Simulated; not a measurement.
# LuTlSeO (built on the sites of a database entry of LuTlSe2): phonons up a ladder of methods

Wanted: the same phonon run on LuTlSeO (built on the sites of a database entry of LuTlSe2) at several levels of theory.

Calculated with an electronic-structure code; DFT PBEsol, scalar-relativistic, plane waves, PAW, in the first sound run; inputs show where later runs differ.

The structure was built from a prototype and need not be the compound's stable phase.

## 1. Set-up

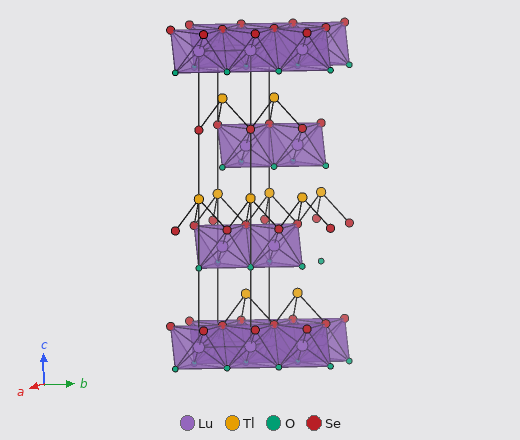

The cell as given, slightly off an axis (lutetium purple, thallium orange, oxygen teal, selenium red). 1×2×1 cells are drawn. This picture shows the conventional cell, with its axes. Bonds to atoms that aren't drawn are left out. Some periodic images of atoms are drawn too.

## 2. Coarse relaxation

A rough relaxation comes first, because large forces or stress need no tight tolerances yet.

input.yaml reads:

```yaml
crystal:
  lattice:
    - [1.97688, 1.14135, 7.50057]
    - [-1.97688, 1.14135, 7.50057]
    - [0.0, -2.28271, 7.50057]
  atoms:
    - { symbol: Lu, position: [0.0, 0.0, 0.0] }
    - { symbol: Tl, position: [0.5, 0.5, 0.5] }
    - { symbol: O, position: [0.73313184, 0.73313184, 0.73313184] }
    - { symbol: Se, position: [0.26686816, 0.26686816, 0.26686816] }
kpoints:
  mp_grid: { grid: [6, 6, 6] }
hamiltonian:
  xc: pbesol
scf:
  occupations: { method: gaussian, width: 0.1 }
output:
  forces: true
  stress: true
  eigenvalues: true
relax:
  adjacent_minimum: "off"
  f_tol: 0.05
  max_steps: 80
  cell: { stress_tol: 0.5 }
```

Started as:

```bash
> dft run input.yaml --threads 8 --pin off --max-ram 14336MiB --backend cpu --events-out ev --progress --plain --runs-dir out
```

Numbers of over 12 decimals in the logs are rounded to 6 here.

The log of the run:

```text
The last accepted step is kept in <dir> (removed where the run ends without a failure and the disk answers)
[...]
cell:  # Å, volume = 87.1803 Å³
    - [1.825242, 1.053802, 7.554173]
    - [-1.825242, 1.053802, 7.554173]
    - [0, -2.107609, 7.554173]
  atoms:
    - { symbol: Lu, position: [0.016086, 0.016086, 0.016086] }
    - { symbol: Tl, position: [0.508943, 0.508943, 0.508943] }
    - { symbol: O, position: [0.710515, 0.710515, 0.710515] }
    - { symbol: Se, position: [0.264455, 0.264455, 0.264455] }
[key lines of the parts left out:]
SCF converged after 6 iterations
Free energy (F): -31896.884798 eV
Fermi energy:    10.784043 eV
P = ⅓ Tr σ = -0.0954 GPa (-0.954 kbar)
```

Elapsed: 48 s, on 8 threads of Arm Neoverse N1, shared host; peak memory 0.61 GiB; 5.7 min of CPU time.

Step by step:

```
step  energy less that of the first step (eV)  largest force component (eV/Å)  pressure (GPa)  volume (Å³)
   1                                   0.0000                          3.6843           -7.88       101.54
   2                                  -1.0698                          1.9970           -8.51        97.40
   3                                  -1.8872                          0.5781           -4.88        88.81
   4                                  -1.8860                          1.1744            6.69        78.40
   5                                  -2.0467                          0.4196           -0.91        84.74
   6                                  -2.0714                          0.2215           -0.29        84.61
   7                                  -2.0869                          0.1492            1.15        86.00
   8                                  -2.0916                          0.0655            0.24        86.83
   9                                  -2.0899                          0.1211           -0.27        87.31
  10                                  -2.0919                          0.0057            0.04        87.18
 11*                                  -2.0847                          0.0052           -0.10        87.18
```

Relaxation steps marked * repeat the geometry before them on a plane-wave basis chosen anew for their cell, so energy and pressure can jump there. Relaxation steps 4, 9 were tried and not accepted.

The run keeps the 6 symmetry operations that it works with, so distortions that break them were not tested.

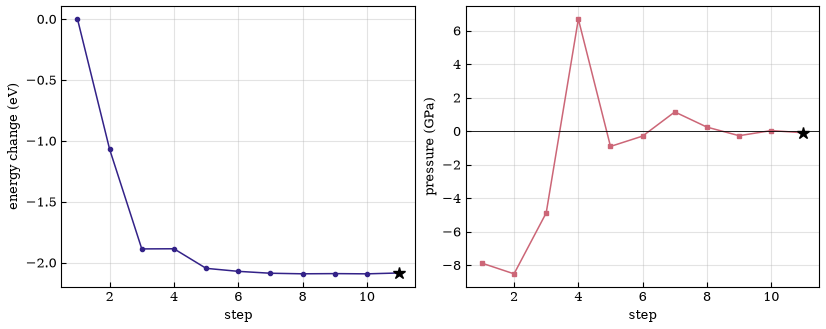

Energy and pressure along the relaxation. Stars mark steps on a basis chosen anew.

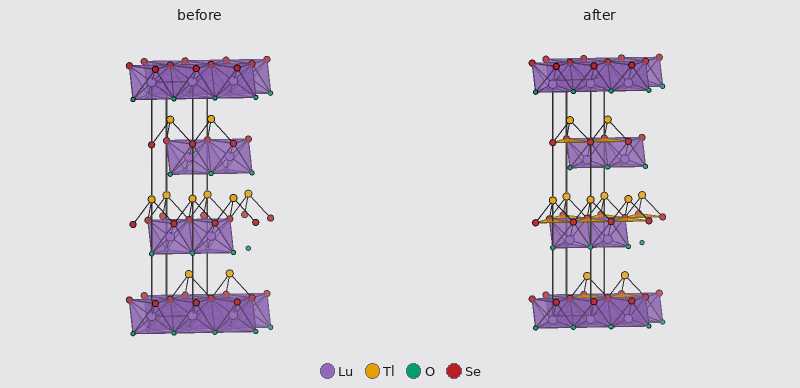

The structure before and after the relaxation, drawn at the same scale. Bonds to atoms that aren't drawn are left out.

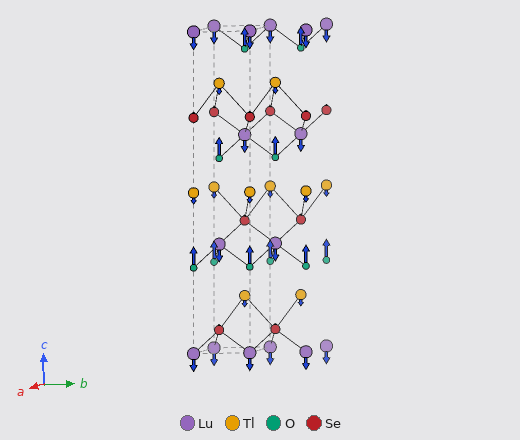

Displacements in the relaxation, exaggerated, measured against the changing cell; the longest in the cell stands for 0.51 Å. Bonds to atoms that aren't drawn are left out. 1×2×1 conventional cells are drawn. Some periodic images of atoms are drawn too.

```
conventional cell, symmetrised  before   after   change
                         a (Å)   3.954   3.650   -7.7 %
                         b (Å)   3.954   3.650   -7.7 %
                         c (Å)  22.502  22.663   +0.7 %
              volume (Å³/atom)   25.39   21.80  -14.1 %
```

The atoms that moved most (Å, as changes of fractional coordinates times the final cell):

```
atom     dx     dy      dz  length
  O3  0.000  0.000  -0.513   0.513
 Lu1  0.000  0.000   0.365   0.365
 Tl2  0.000  0.000   0.203   0.203
 Se4  0.000  0.000  -0.055   0.055
```

The relaxed structure:

```xyz
4
Lattice="1.8252 1.0538 7.5542 -1.8252 1.0538 7.5542 0.0000 -2.1076 7.5542" Properties=species:S:1:pos:R:3 pbc="T T T"
Lu    0.0000    0.0000    0.3645
Tl    0.0000    0.0000   11.5339
O     0.0000    0.0000   16.1021
Se    0.0000    0.0000    5.9932
```

Numbers from this step:

- pressure: -0.09540 GPa
- volume per atom: 21.80 Å³
- gap on the k-mesh: 0.4685 eV
- direct gap on mesh: 1.599 eV

In this step the volume went from 25.39 to 21.80 Å³/atom.

## 3. Bringing the structure to rest

Harmonic phonons are second derivatives at a point where the forces vanish, and they are wanted at zero stress, so atoms and cell are relaxed first.

input.yaml reads:

```yaml
crystal:
  lattice:
    - [1.8252415977, 1.0538020492, 7.5541733931]
    - [-1.8252415977, 1.0538020492, 7.5541733931]
    - [0.0, -2.1076091341, 7.5541726906]
  atoms:
    - { symbol: Lu, position: [0.0160860066, 0.0160860066, 0.0160860066] }
    - { symbol: Tl, position: [0.5089433994, 0.5089433994, 0.5089433994] }
    - { symbol: O, position: [0.7105154455, 0.7105154455, 0.7105154455] }
    - { symbol: Se, position: [0.2644551485, 0.2644551485, 0.2644551485] }
kpoints:
  mp_grid: { grid: [9, 9, 9] }
hamiltonian:
  xc: pbesol
scf:
  occupations: { method: gaussian, width: 0.02 }
output:
  forces: true
  stress: true
  eigenvalues: true
relax:
  adjacent_minimum: "off"
  f_tol: 0.005
  max_steps: 80
  cell: { stress_tol: 0.05 }
```

The log of the run:

```text
[...]
Crystal: 4 atoms, lattice volume = 87.180 Å³
Basis set: ecut = 420 eV, 1675 PW (Γ), FFT grids on a1−a3, a2−a3, a3, exchange–correlation on 50×50×108 points (8 copies of the dense FFT grid, shifted against one another)
Bands: 36, of which v1, the nominal top of the filled ones, is band 30 counted from 1 (29 counted from 0)
Symmetry: 6 space group operations
[...]
--- Relaxed structure (5 steps of the walk, 4 accepted, 1 SCFs on fresh bases) ---
[...]
cell:  # Å, volume = 87.2806 Å³
    - [1.822533, 1.052238, 7.585357]
    - [-1.822533, 1.052238, 7.585357]
    - [0, -2.104482, 7.585357]
  atoms:
    - { symbol: Lu, position: [0.015920, 0.015920, 0.015920] }
    - { symbol: Tl, position: [0.509282, 0.509282, 0.509282] }
    - { symbol: O, position: [0.710319, 0.710319, 0.710319] }
    - { symbol: Se, position: [0.264480, 0.264480, 0.264480] }
[key lines of the parts left out:]
SCF converged after 6 iterations
Free energy (F): -31896.889936 eV
Fermi energy:    10.811618 eV
P = ⅓ Tr σ = 0.0069 GPa (0.069 kbar)
```

Elapsed: 49 s, on 8 threads; peak memory 0.67 GiB; 6.3 min of CPU time.

The steps of the relaxation:

```
step  energy less that of the first step (eV)  largest force component (eV/Å)  pressure (GPa)  volume (Å³)
   1                                   0.0000                          0.0094           -0.11        87.18
   2                                  -0.0003                          0.0194            0.02        87.06
   3                                  -0.0003                          0.0132            0.03        87.19
   4                                   0.0000                          0.0379           -0.02        87.36
   5                                  -0.0002                          0.0018            0.00        87.28
  6*                                  -0.0003                          0.0018            0.01        87.28
```

Relaxation steps marked * repeat the geometry before them on a plane-wave basis chosen anew for their cell, so energy and pressure can jump there. Relaxation step 4 was tried and not accepted.

The run keeps the 6 symmetry operations that it works with, so distortions that break them were not tested.

```
conventional cell, symmetrised  before   after  change
                         a (Å)   3.650   3.645  -0.1 %
                         b (Å)   3.650   3.645  -0.1 %
                         c (Å)  22.663  22.756  +0.4 %
              volume (Å³/atom)   21.80   21.82  +0.1 %
```

The relaxed structure:

```cif
data_structure
_symmetry_space_group_name_H-M 'P 1'
_symmetry_Int_Tables_number 1
_cell_length_a 7.8719
_cell_length_b 7.8719
_cell_length_c 7.8719
_cell_angle_alpha 26.774
_cell_angle_beta 26.774
_cell_angle_gamma 26.774
_cell_volume 87.28
loop_
_atom_site_label
_atom_site_type_symbol
_atom_site_fract_x
_atom_site_fract_y
_atom_site_fract_z
_atom_site_occupancy
Lu1 Lu 0.01592 0.01592 0.01592 1
Tl2 Tl 0.50928 0.50928 0.50928 1
O3 O 0.71032 0.71032 0.71032 1
Se4 Se 0.26448 0.26448 0.26448 1
```

Numbers from this step:

- pressure: 0.006914 GPa
- gap on the k-mesh: 0.5554 eV
- volume per atom: 21.82 Å³
- direct gap on mesh: 1.641 eV

In this step the volume went from 21.80 to 21.82 Å³/atom.

## 4. Tight relaxation

Phonons need a cell at rest on their own settings, so the relaxation is repeated with tight tolerances on forces and stress on the k mesh and occupations of the first response run.

input.yaml reads:

```yaml
crystal:
  lattice:
    - [1.8225332388, 1.0522383705, 7.5853574186]
    - [-1.8225332388, 1.0522383705, 7.5853574186]
    - [0.0, -2.1044817976, 7.5853567172]
  atoms:
    - { symbol: Lu, position: [0.0159201471, 0.0159201471, 0.0159201471] }
    - { symbol: Tl, position: [0.5092815963, 0.5092815963, 0.5092815963] }
    - { symbol: O, position: [0.7103185048, 0.7103185048, 0.7103185048] }
    - { symbol: Se, position: [0.2644797518, 0.2644797518, 0.2644797518] }
kpoints:
  mp_grid: { grid: [9, 9, 9] }
hamiltonian:
  xc: pbesol
scf:
  occupations: { method: fixed }
output:
  forces: true
  stress: true
  eigenvalues: true
  write_density: true
  write_potential: true
  elf: true
  volumetric_format: npy
relax:
  adjacent_minimum: "off"
  f_tol: 0.001
  max_steps: 60
  cell: { stress_tol: 0.01 }
```

The log of the run:

```text
[...]
Crystal: 4 atoms, lattice volume = 87.281 Å³
Basis set: ecut = 420 eV, 1675 PW (Γ), FFT grids on a1−a2, a2, −a2+a3, exchange–correlation on 50×108×50 points (8 copies of the dense FFT grid, shifted against one another)
Bands: 36, of which v1, the nominal top of the filled ones, is band 30 counted from 1 (29 counted from 0)
Symmetry: 6 space group operations
[...]
--- Relaxed structure (5 steps of the walk, 5 accepted, 1 SCFs on fresh bases) ---
[...]
cell:  # Å, volume = 87.3716 Å³
    - [1.822421, 1.052174, 7.594206]
    - [-1.822421, 1.052174, 7.594206]
    - [0, -2.104352, 7.594205]
  atoms:
    - { symbol: Lu, position: [0.015868, 0.015868, 0.015868] }
    - { symbol: Tl, position: [0.509420, 0.509420, 0.509420] }
    - { symbol: O, position: [0.710216, 0.710216, 0.710216] }
    - { symbol: Se, position: [0.264497, 0.264497, 0.264497] }
[key lines of the parts left out:]
SCF converged after 7 iterations
Free energy (F): -31896.889931 eV
Fermi energy:    10.519509 eV
P = ⅓ Tr σ = 0.0021 GPa (0.021 kbar)
```

Wall time 58 s (8 threads); peak memory 0.67 GiB; 7.4 min of CPU time.

The steps of the relaxation:

```
step  energy less that of the first step (eV)  largest force component (eV/Å)  pressure (GPa)  volume (Å³)
   1                                   0.0000                          0.0019            0.01        87.28
   2                                   0.0001                          0.0025            0.00        87.33
   3                                   0.0001                          0.0031           -0.01        87.38
   4                                   0.0001                          0.0016            0.00        87.38
   5                                   0.0001                          0.0002            0.00        87.37
  6*                                   0.0000                          0.0002            0.00        87.37
```

Relaxation steps marked * repeat the geometry before them on a plane-wave basis chosen anew for their cell, so energy and pressure can jump there.

Forces are held to the 6 operations that the run works with; a distortion that breaks them can't arise in this run.

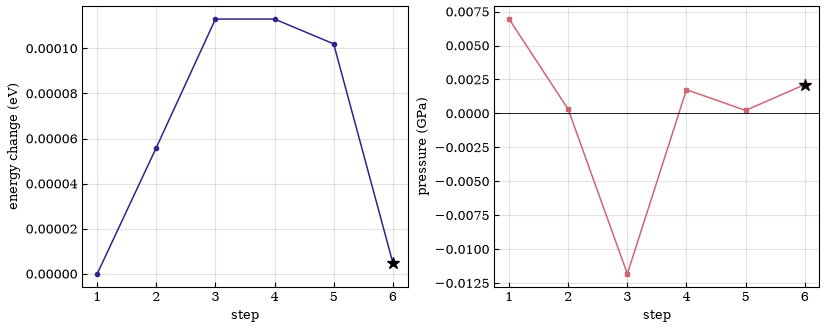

Energy and pressure along the relaxation. Stars mark steps on a basis chosen anew.

```
conventional cell, symmetrised  before   after  change
                         a (Å)   3.645   3.645  -0.0 %
                         b (Å)   3.645   3.645  -0.0 %
                         c (Å)  22.756  22.783  +0.1 %
              volume (Å³/atom)   21.82   21.84  +0.1 %
```

Final coordinates:

```cif
data_structure
_symmetry_space_group_name_H-M 'P 1'
_symmetry_Int_Tables_number 1
_cell_length_a 7.8804
_cell_length_b 7.8804
_cell_length_c 7.8804
_cell_angle_alpha 26.743
_cell_angle_beta 26.743
_cell_angle_gamma 26.743
_cell_volume 87.37
loop_
_atom_site_label
_atom_site_type_symbol
_atom_site_fract_x
_atom_site_fract_y
_atom_site_fract_z
_atom_site_occupancy
Lu1 Lu 0.01587 0.01587 0.01587 1
Tl2 Tl 0.50942 0.50942 0.50942 1
O3 O 0.71022 0.71022 0.71022 1
Se4 Se 0.26450 0.26450 0.26450 1
```

Numbers from this step:

- pressure: 0.002122 GPa
- gap on the k-mesh: 0.5567 eV
- volume per atom: 21.84 Å³
- direct gap on mesh: 1.638 eV

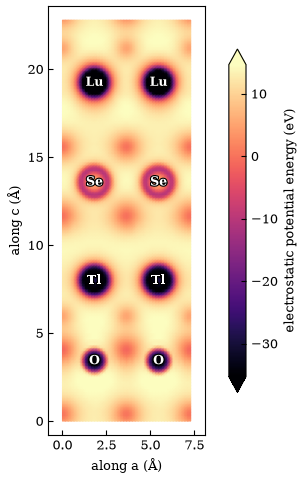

Electrostatic potential energy in the ac plane of the conventional cell at fractional y = 0.000, with atoms of Lu and Tl and O and Se within 0.2 Å of it. With pseudopotentials it is smooth inside the atoms' cores, unlike the true potential. The map starts off the cell's origin, so that atoms lie inside it.

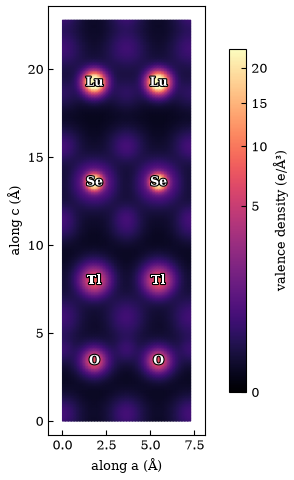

Valence density in the ac plane of the conventional cell at fractional y = 0.000, with atoms of Lu and Tl and O and Se within 0.2 Å of it. It is the smooth field of the valence electrons, not physical close to the nuclei. The map starts off the cell's origin, so that atoms lie inside it. The colour scale is stretched toward low values.

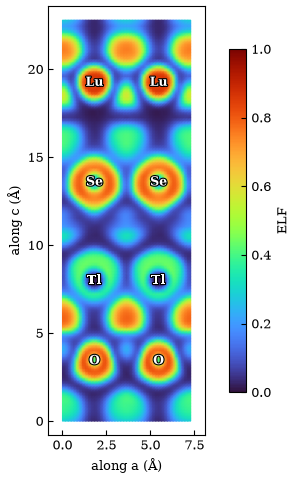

ELF in the ac plane of the conventional cell at fractional y = 0.000, with atoms of Lu and Tl and O and Se within 0.2 Å of it. It is the smooth field of the valence electrons, not physical close to the nuclei. The map starts off the cell's origin, so that atoms lie inside it.

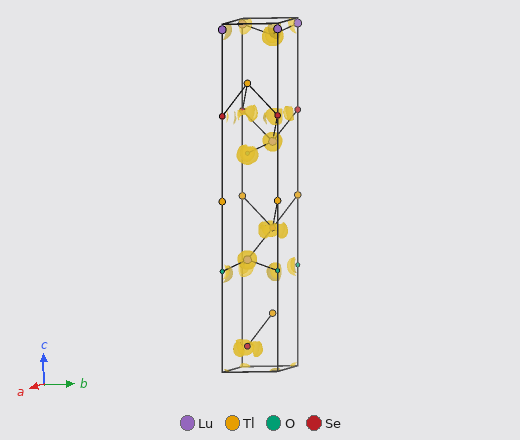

Surface of ELF = 0.79. Bonds to atoms that aren't drawn are left out.

The largest force component left is 0.20 meV/Å and the pressure is 0.002 GPa, within the tolerances set. The cell now holds 21.84 Å³/atom.

[end of part 1 of 4]

[Logs are printed without paths, hosts, clocks, repeated set-up lines and the standing remarks that a program may print on its own settings, such as how far it seeks lower states.]

[Hosts, paths, dates, database ids (printed as entryN), source tags and the programs' standing remarks are cut or masked in the printed files.]
